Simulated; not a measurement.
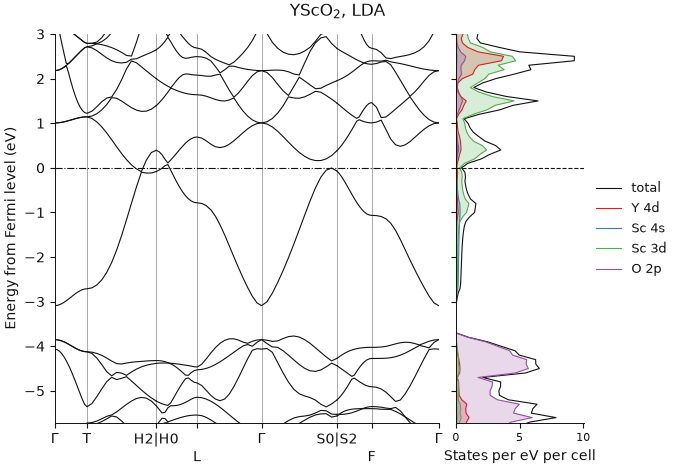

Describe the figure.

Band structure and density of states of YScO$_{2}$, space group R-3m, 4 atoms in the cell. Level of theory: DFT LDA, scalar-relativistic, plane waves, PAW, no spin polarisation, 18×18×18 k mesh, 420 eV cutoff. Energies are counted from the Fermi level. The partial curves are projected on Löwdin-orthogonalised atomic shells.

A metal: bands cross the Fermi level along this path. The last band that the electron count would fill rises to 0.07 eV above the Fermi level between H0 and L, leaving holes there, and the next band dips to 0.09 eV below it between T and H2, holding electrons: an overlap of 0.16 eV, small enough to call it a semimetal. At Γ the nearest levels lie 3.09 eV below and 1.01 eV above the Fermi level. The density of states at the Fermi level isn't well fixed here: it changes fast, and within 0.3 eV it runs from 0.44 to 2.7 per eV and cell.

The structure is an invented one, so it need not be a known or stable phase. The cell is at −7 GPa in this functional.

Cost: the LDA single point behind this (4 atoms in its input) took 86 s of wall time on one thread of Intel Xeon 6975P-C (Granite Rapids), with a peak memory of 1.4 GiB. The host was shared with other jobs. The program was a development build.
